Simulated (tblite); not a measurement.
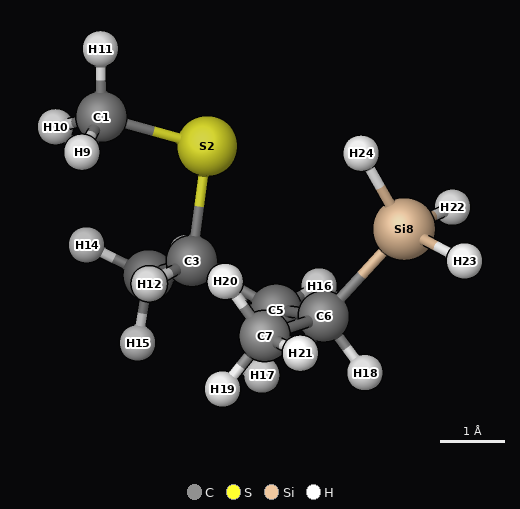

*The input geometry (ball-and-stick view, seen at a tilt; atoms are numbered from 1 in the order of the input).*

Bond lengths as drawn: C–C 1.53 to 1.54 Å, C–H 1.08 to 1.10 Å, C–S 1.81 to 1.84 Å, C–Si 1.91 Å and H–Si 1.48 to 1.49 Å.

## Run report: C6H16SSi, geometry relaxation

The run: geometry relaxation of C6H16SSi. Method and program: GFN2-xTB geometry optimisation, gas phase (tblite 0.8.0).

The program's output:
```
step      E/eV     max force
  0    -706.63555    0.761
  1    -706.67047    0.320
  2    -706.68788    0.214
  3    -706.69640    0.220
  4    -706.70442    0.243
  5    -706.70917    0.175
  6    -706.71350    0.132
  7    -706.71693    0.143
  8    -706.71981    0.146
  9    -706.72216    0.106
 10    -706.72440    0.090
 11    -706.72655    0.099
 12    -706.72857    0.113
 13    -706.73057    0.109
 14    -706.73265    0.107
 15    -706.73449    0.085
 16    -706.73571    0.061
 17    -706.73644    0.060
 18    -706.73703    0.063
 19    -706.73773    0.059
 20    -706.73859    0.075
 21    -706.73953    0.075
 22    -706.74051    0.067
 23    -706.74151    0.078
 24    -706.74254    0.084
 25    -706.74359    0.085
 26    -706.74462    0.074
 27    -706.74554    0.061
 28    -706.74631    0.062
 29    -706.74700    0.065
 30    -706.74767    0.072
 31    -706.74835    0.051
 32    -706.74897    0.052
 33    -706.74954    0.057
 34    -706.75015    0.061
 35    -706.75096    0.076
 36    -706.75206    0.079
 37    -706.75339    0.086
 38    -706.75477    0.095
 39    -706.75625    0.088
 40    -706.75808    0.105
 41    -706.76047    0.122
 42    -706.76342    0.155
 43    -706.76672    0.141
 44    -706.77010    0.126
 45    -706.77348    0.130
 46    -706.77673    0.141
 47    -706.77957    0.115
 48    -706.78223    0.119
 49    -706.78511    0.150
 50    -706.78755    0.160
 51    -706.79027    0.175
 52    -706.79242    0.094
 53    -706.79405    0.066
 54    -706.79476    0.082
 55    -706.79602    0.076
 56    -706.79680    0.065
 57    -706.79765    0.063
 58    -706.79841    0.053
 59    -706.79922    0.065
 60    -706.80004    0.072
 61    -706.80086    0.082
 62    -706.80149    0.064
 63    -706.80196    0.044
 64    -706.80238    0.043
 65    -706.80290    0.049
 66    -706.80354    0.073
 67    -706.80421    0.067
 68    -706.80475    0.038
 69    -706.80475    0.038
 70    -706.80494    0.030
 71    -706.80536    0.032
 72    -706.80550    0.036
 73    -706.80587    0.033
 74    -706.80606    0.030
 75    -706.80627    0.032
 76    -706.80653    0.049
 77    -706.80692    0.057
 78    -706.80733    0.044
 79    -706.80768    0.043
 80    -706.80801    0.036
 81    -706.80844    0.054
 82    -706.80899    0.059
 83    -706.80956    0.058
 84    -706.81007    0.064
 85    -706.81059    0.061
 86    -706.81125    0.084
 87    -706.81208    0.087
 88    -706.81285    0.070
 89    -706.81349    0.057
 90    -706.81409    0.060
 91    -706.81469    0.061
 92    -706.81532    0.052
 93    -706.81601    0.052
 94    -706.81677    0.069
 95    -706.81762    0.077
 96    -706.81842    0.067
 97    -706.81909    0.062
 98    -706.81914    0.110
 99    -706.82022    0.075
100    -706.82079    0.058
101    -706.82186    0.035
102    -706.82224    0.042
103    -706.82270    0.049
104    -706.82310    0.046
105    -706.82365    0.047
106    -706.82398    0.053
107    -706.82447    0.053
108    -706.82501    0.052
109    -706.82560    0.059
110    -706.82605    0.051
111    -706.82638    0.040
112    -706.82667    0.047
113    -706.82706    0.043
114    -706.82757    0.042
115    -706.82818    0.052
116    -706.82850    0.065
117    -706.82906    0.070
118    -706.82969    0.061
119    -706.83046    0.063
120    -706.83113    0.067
121    -706.83177    0.075
122    -706.83246    0.068
123    -706.83320    0.048
124    -706.83383    0.047
125    -706.83423    0.046
126    -706.83445    0.034
127    -706.83462    0.033
128    -706.83475    0.021
129    -706.83488    0.021
130    -706.83500    0.029
131    -706.83517    0.038
132    -706.83530    0.028
133    -706.83542    0.024
134    -706.83553    0.023
135    -706.83567    0.037
136    -706.83585    0.041
137    -706.83603    0.031
138    -706.83621    0.028
139    -706.83640    0.028
140    -706.83663    0.042
141    -706.83690    0.041
142    -706.83716    0.035
143    -706.83739    0.035
144    -706.83760    0.032
145    -706.83781    0.037
146    -706.83805    0.043
147    -706.83834    0.043
148    -706.83863    0.035
149    -706.83886    0.027
150    -706.83904    0.029
151    -706.83917    0.028
152    -706.83929    0.022
153    -706.83940    0.021
154    -706.83951    0.026
155    -706.83965    0.029
156    -706.83980    0.028
157    -706.83995    0.026
158    -706.84007    0.024
159    -706.84017    0.022
160    -706.84029    0.023
161    -706.84042    0.031
162    -706.84055    0.028
163    -706.84066    0.024
164    -706.84075    0.023
165    -706.84084    0.022
166    -706.84094    0.027
167    -706.84104    0.020
168    -706.84111    0.019
169    -706.84119    0.019
170    -706.84128    0.027
171    -706.84139    0.033
172    -706.84153    0.029
173    -706.84168    0.026
174    -706.84181    0.025
175    -706.84193    0.022
176    -706.84204    0.020
177    -706.84214    0.021
178    -706.84224    0.020
179    -706.84233    0.023
180    -706.84242    0.020
181    -706.84254    0.021
182    -706.84264    0.022
183    -706.84277    0.027
184    -706.84291    0.031
185    -706.84312    0.033
186    -706.84334    0.032
187    -706.84354    0.028
188    -706.84371    0.028
189    -706.84390    0.026
190    -706.84412    0.031
191    -706.84437    0.037
192    -706.84462    0.046
193    -706.84488    0.047
194    -706.84521    0.044
195    -706.84562    0.047
196    -706.84610    0.060
197    -706.84660    0.074
198    -706.84712    0.073
199    -706.84771    0.059
200    -706.84828    0.070
201    -706.84881    0.066
202    -706.84938    0.061
203    -706.84992    0.044
204    -706.85019    0.032
205    -706.85050    0.039
206    -706.85073    0.049
207    -706.85096    0.041
208    -706.85117    0.029
209    -706.85131    0.023
210    -706.85142    0.020
211    -706.85152    0.021
212    -706.85164    0.020
213    -706.85174    0.018
214    -706.85181    0.020
215    -706.85188    0.019
216    -706.85197    0.026
217    -706.85207    0.025
218    -706.85217    0.020
219    -706.85224    0.020
220    -706.85229    0.016
221    -706.85236    0.022
222    -706.85243    0.022
223    -706.85250    0.016
224    -706.85254    0.014
225    -706.85256    0.011
226    -706.85259    0.010
227    -706.85261    0.011
228    -706.85264    0.013
229    -706.85267    0.012
230    -706.85270    0.013
231    -706.85273    0.012
232    -706.85276    0.011
233    -706.85279    0.009
234    -706.85280    0.009
235    -706.85282    0.008
236    -706.85284    0.008
237    -706.85286    0.009
238    -706.85287    0.007
239    -706.85288    0.008
240    -706.85289    0.007
241    -706.85290    0.005
242    -706.85291    0.005
243    -706.85291    0.005
244    -706.85292    0.007
245    -706.85292    0.006
246    -706.85293    0.005
247    -706.85293    0.004
```

Trajectory as extended XYZ (Å, eV, eV/Å), 4 of the 12 frames kept, from step=0 to step=247:
```
24
Properties=species:S:1:pos:R:3:forces:R:3 step=0 energy=-706.63555
C    -2.8687    0.6569    0.8195   -0.6890  -0.0330   0.3210
S    -1.4412    1.1740   -0.1591    0.2250  -0.0050   0.1470
C    -0.7395   -0.4780   -0.5659   -0.0490  -0.1250  -0.5870
C    -1.5587   -1.0606   -1.7345    0.1080  -0.4760   0.4750
C     0.7422   -0.3936   -0.9590    0.1560  -0.1650  -0.0620
C     1.7866   -0.0514    0.1262    0.2210  -0.0110   0.0490
C     1.5427   -0.8014    1.4377   -0.0800   0.0200   0.3300
Si    2.1864    1.8011    0.3871   -0.2840   0.5030   0.2120
H    -2.5642    0.0330    1.6647    0.0620   0.1060  -0.2000
H    -3.5975    0.1153    0.2041    0.2750   0.0790   0.0790
H    -3.3764    1.5491    1.2128    0.3640  -0.1990  -0.2050
H    -0.8605   -1.1361    0.3001   -0.0050   0.2400   0.0420
H    -1.5041   -0.4432   -2.6153    0.0770   0.2870  -0.1560
H    -2.6089   -1.1965   -1.4668    0.1290   0.1740   0.0540
H    -1.1780   -2.0520   -1.9870    0.0540   0.0350  -0.0190
H     0.8624    0.2785   -1.8173   -0.1150   0.1020   0.2330
H     1.0206   -1.3863   -1.3367   -0.1950  -0.0780   0.0350
H     2.7430   -0.4399   -0.2645   -0.1700  -0.0920  -0.0540
H     1.3853   -1.8691    1.2586    0.0060   0.1040  -0.0320
H     0.6725   -0.4166    1.9824    0.1460  -0.0200  -0.2330
H     2.3977   -0.7079    2.1211   -0.1600   0.0470  -0.3160
H     2.2603    2.4882   -0.9291   -0.0300  -0.2340   0.3480
H     3.5102    1.9174    1.0606   -0.3170  -0.1010  -0.1910
H     1.1761    2.4389    1.2681    0.2720  -0.1590  -0.2710
24
Properties=species:S:1:pos:R:3:forces:R:3 step=89 energy=-706.81349
C    -2.5028    0.9270    0.8934    0.0180  -0.0060  -0.0220
S    -1.2708    1.2039   -0.4176   -0.0310   0.0470  -0.0090
C    -0.6982   -0.5228   -0.6939   -0.0250   0.0290   0.0140
C    -1.5077   -1.1472   -1.8203   -0.0060  -0.0100  -0.0030
C     0.7935   -0.5412   -1.0060   -0.0250  -0.0020   0.0280
C     1.7170   -0.0834    0.1269    0.0160  -0.0130  -0.0150
C     1.5226   -0.9217    1.3883    0.0130   0.0060  -0.0120
Si    1.6954    1.7932    0.5171    0.0050  -0.0230   0.0030
H    -2.0324    0.4552    1.7522    0.0170   0.0200  -0.0100
H    -3.3132    0.3095    0.5155    0.0170  -0.0050  -0.0040
H    -2.8860    1.9035    1.1722    0.0220  -0.0160  -0.0170
H    -0.8975   -1.0491    0.2410    0.0220  -0.0220  -0.0030
H    -1.3195   -0.6163   -2.7504   -0.0230  -0.0010  -0.0140
H    -2.5724   -1.1011   -1.6032   -0.0130   0.0250  -0.0060
H    -1.2329   -2.1918   -1.9524    0.0230  -0.0240  -0.0030
H     0.9774    0.0729   -1.8928   -0.0230  -0.0040   0.0510
H     1.0503   -1.5759   -1.2655   -0.0080   0.0180  -0.0090
H     2.7298   -0.2972   -0.2350    0.0280   0.0130  -0.0140
H     1.5504   -1.9870    1.1540   -0.0120   0.0030   0.0230
H     0.5742   -0.6993    1.8733    0.0260  -0.0070   0.0110
H     2.3162   -0.7093    2.1013   -0.0110  -0.0010   0.0080
H     1.4793    2.5660   -0.7013   -0.0100  -0.0080   0.0010
H     3.0468    2.0844    1.0219    0.0050   0.0150   0.0030
H     0.7686    2.1476    1.5889   -0.0260  -0.0340  -0.0010
24
Properties=species:S:1:pos:R:3:forces:R:3 step=157 energy=-706.83995
C    -2.3926    1.1402    0.8268    0.0100  -0.0010  -0.0240
S    -1.3180    1.2328   -0.6335    0.0050   0.0140   0.0170
C    -0.7192   -0.5068   -0.7138   -0.0060   0.0150   0.0080
C    -1.5205   -1.2602   -1.7658    0.0050  -0.0050   0.0060
C     0.7711   -0.5221   -1.0321   -0.0030  -0.0040  -0.0060
C     1.7012   -0.0839    0.1003    0.0010   0.0140  -0.0070
C     1.6291   -1.0307    1.2962    0.0030  -0.0020  -0.0080
Si    1.5244    1.7379    0.6555   -0.0040   0.0190   0.0080
H    -1.7959    0.9295    1.7107    0.0000  -0.0050  -0.0050
H    -3.1481    0.3743    0.6789   -0.0100  -0.0040  -0.0020
H    -2.8641    2.1123    0.9240   -0.0100  -0.0040   0.0060
H    -0.9048   -0.9345    0.2724    0.0010   0.0070   0.0100
H    -1.3302   -0.8361   -2.7492   -0.0200  -0.0060  -0.0030
H    -2.5871   -1.1936   -1.5617    0.0070   0.0130   0.0000
H    -1.2365   -2.3110   -1.7769    0.0020  -0.0140  -0.0010
H     0.9420    0.1190   -1.9008    0.0010  -0.0040  -0.0080
H     1.0345   -1.5454   -1.3228    0.0010  -0.0150  -0.0060
H     2.7136   -0.1736   -0.3122    0.0060  -0.0020   0.0020
H     1.7592   -2.0664    0.9816    0.0030  -0.0160   0.0040
H     0.6766   -0.9512    1.8163    0.0040   0.0010   0.0000
H     2.4139   -0.7894    2.0097   -0.0010  -0.0080   0.0040
H     1.3716    2.6237   -0.4919    0.0160  -0.0010   0.0060
H     2.7921    2.0509    1.3337   -0.0030   0.0090  -0.0020
H     0.4761    1.9040    1.6621   -0.0070   0.0000   0.0020
24
Properties=species:S:1:pos:R:3:forces:R:3 step=247 energy=-706.85293
C    -2.5623    1.3091    0.5414    0.0000   0.0000   0.0010
S    -1.2897    1.3145   -0.7517    0.0000   0.0030   0.0000
C    -0.6937   -0.4208   -0.6222    0.0030  -0.0020   0.0000
C    -1.5590   -1.3239   -1.4882   -0.0010   0.0000   0.0000
C     0.7725   -0.4633   -1.0440    0.0030  -0.0020   0.0010
C     1.7707   -0.0766    0.0488    0.0000   0.0030   0.0000
C     1.8649   -1.1621    1.1202    0.0000   0.0010  -0.0020
Si    1.4885    1.6421    0.8386   -0.0010   0.0010   0.0010
H    -2.0996    1.1232    1.5075   -0.0010   0.0010  -0.0010
H    -3.3106    0.5530    0.3217    0.0000   0.0000   0.0010
H    -3.0194    2.2928    0.5339    0.0010  -0.0010  -0.0010
H    -0.7997   -0.6954    0.4293   -0.0010  -0.0010   0.0000
H    -1.4400   -1.0593   -2.5366   -0.0020   0.0010  -0.0010
H    -2.6103   -1.2237   -1.2266   -0.0030   0.0010   0.0000
H    -1.2707   -2.3653   -1.3538    0.0030   0.0000   0.0010
H     0.9000    0.2012   -1.9027    0.0000  -0.0010   0.0010
H     1.0009   -1.4801   -1.3822    0.0000  -0.0020  -0.0010
H     2.7497   -0.0336   -0.4437   -0.0010   0.0000   0.0010
H     2.0906   -2.1310    0.6737    0.0000  -0.0010  -0.0010
H     0.9351   -1.2570    1.6772   -0.0010   0.0000   0.0000
H     2.6531   -0.9239    1.8309   -0.0010  -0.0010   0.0000
H     1.3829    2.6762   -0.1827    0.0010   0.0000   0.0020
H     2.6826    1.8974    1.6569    0.0000   0.0000  -0.0010
H     0.3520    1.6264    1.7619    0.0000   0.0010  -0.0010
```

This output came from the following input.

Input file:
```
{"job": {"xc": "GFN2-xTB", "basis": "xTB", "kind": "relax"}, "charge": 0, "multiplicity": 1}
C     -2.868700     0.656900     0.819500
S     -1.441200     1.174000    -0.159100
C     -0.739500    -0.478000    -0.565900
C     -1.558700    -1.060600    -1.734500
C      0.742200    -0.393600    -0.959000
C      1.786600    -0.051400     0.126200
C      1.542700    -0.801400     1.437700
Si     2.186400     1.801100     0.387100
H     -2.564200     0.033000     1.664700
H     -3.597500     0.115300     0.204100
H     -3.376400     1.549100     1.212800
H     -0.860500    -1.136100     0.300100
H     -1.504100    -0.443200    -2.615300
H     -2.608900    -1.196500    -1.466800
H     -1.178000    -2.052000    -1.987000
H      0.862400     0.278500    -1.817300
H      1.020600    -1.386300    -1.336700
H      2.743000    -0.439900    -0.264500
H      1.385300    -1.869100     1.258600
H      0.672500    -0.416600     1.982400
H      2.397700    -0.707900     2.121100
H      2.260300     2.488200    -0.929100
H      3.510200     1.917400     1.060600
H      1.176100     2.438900     1.268100
```

The first line tells a small driver script what to run in tblite; the rest is the geometry in Å.

Launched with:
```bash
OMP_NUM_THREADS=1 python <driver script> task.json out
```

Summary:

```json
{"quantity": "outcome", "value": "converged"}
{"quantity": "total energy", "value": "−706.8529 eV"}
{"quantity": "hardware", "value": "1 CPU thread, shared host"}
{"quantity": "wall time", "value": "2.7 s"}
{"quantity": "peak memory", "value": "0.22 GiB"}
```

Hardware: one thread of Intel Xeon at 2.6 GHz. The machine was shared with other jobs.
